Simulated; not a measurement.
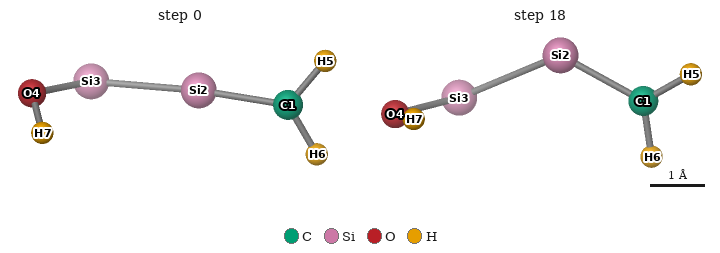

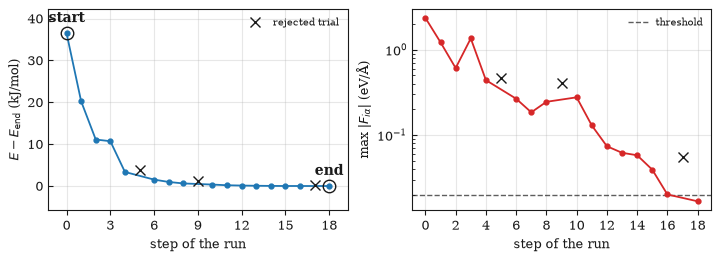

First and last geometry of a relaxation of CH3OSi2 (charge −1), with the history of the run. Style: ball-and-stick. Shown from a free direction.

The run prepares the start of a later molecular dynamics calculation, from a guessed geometry.

Method: RKS PBE0/6-31G. Set-up: no spin polarisation; force threshold 0.02 eV/Å; at most 40 steps.

What do the curves and the structures tell?

It converged. The energy falls by 36.5 kJ/mol in 15 accepted moves (18 points after the start). The largest force component goes from 2.4 to 0.017 eV/Å. The line search rejected the trial steps at points 5, 9, 17 of the run, counted from 0. Si2 moves most after the best rigid fit: 0.74 Å. Largest moves by element: Si 0.74 Å, H 0.50 Å, O 0.44 Å, C 0.17 Å. Near-neighbour distances that change, for instance: Si2–Si3 2.162 → 2.385 Å, O4–H7 0.953 → 0.974 Å, Si3–O4 1.786 → 1.795 Å, C1–Si2 1.785 → 1.780 Å. Bond angles that change, for instance: C1–Si2–Si3 175.2° → 124.1°, Si2–Si3–O4 107.9° → 103.4°, Si2–C1–H6 121.9° → 125.1°. Among other motions, groups turn about Si3–O4 by about 30°.

```json
{"step": "0", "E − E(0), kJ/mol": "0.00", "largest force component, eV/Å": "2.3632", "note": ""}
{"step": "1", "E − E(0), kJ/mol": "-16.28", "largest force component, eV/Å": "1.2228", "note": ""}
{"step": "2", "E − E(0), kJ/mol": "-25.40", "largest force component, eV/Å": "0.6099", "note": ""}
{"step": "3", "E − E(0), kJ/mol": "-25.80", "largest force component, eV/Å": "1.3579", "note": ""}
{"step": "4", "E − E(0), kJ/mol": "-33.15", "largest force component, eV/Å": "0.4401", "note": ""}
{"step": "5", "E − E(0), kJ/mol": "-32.64", "largest force component, eV/Å": "0.4611", "note": "rejected"}
{"step": "6", "E − E(0), kJ/mol": "-34.98", "largest force component, eV/Å": "0.2663", "note": ""}
{"step": "7", "E − E(0), kJ/mol": "-35.54", "largest force component, eV/Å": "0.1844", "note": ""}
{"step": "8", "E − E(0), kJ/mol": "-35.89", "largest force component, eV/Å": "0.2450", "note": ""}
{"step": "9", "E − E(0), kJ/mol": "-35.40", "largest force component, eV/Å": "0.4095", "note": "rejected"}
{"step": "10", "E − E(0), kJ/mol": "-36.17", "largest force component, eV/Å": "0.2765", "note": ""}
{"step": "11", "E − E(0), kJ/mol": "-36.33", "largest force component, eV/Å": "0.1295", "note": ""}
{"step": "12", "E − E(0), kJ/mol": "-36.40", "largest force component, eV/Å": "0.0738", "note": ""}
{"step": "13", "E − E(0), kJ/mol": "-36.45", "largest force component, eV/Å": "0.0618", "note": ""}
{"step": "14", "E − E(0), kJ/mol": "-36.48", "largest force component, eV/Å": "0.0578", "note": ""}
{"step": "15", "E − E(0), kJ/mol": "-36.50", "largest force component, eV/Å": "0.0392", "note": ""}
{"step": "16", "E − E(0), kJ/mol": "-36.51", "largest force component, eV/Å": "0.0200", "note": ""}
{"step": "17", "E − E(0), kJ/mol": "-36.36", "largest force component, eV/Å": "0.0550", "note": "rejected"}
{"step": "18", "E − E(0), kJ/mol": "-36.51", "largest force component, eV/Å": "0.0167", "note": ""}
```

Limits of the set-up: the basis has no polarisation functions, which atoms past neon need; the basis has no diffuse functions, which an anion needs.

The PBE0/6-31G relaxation behind this (7 atoms in its input) needed 27 s of wall time on one thread of Arm Neoverse V2, with a peak memory of 0.12 GiB. Launch command: `dft run input.yaml --threads 1 --pin off --max-ram 2048MiB --backend cpu --events-out ev --progress --plain --runs-dir out`. The host was shared, so the time is rough. The program was a development build.
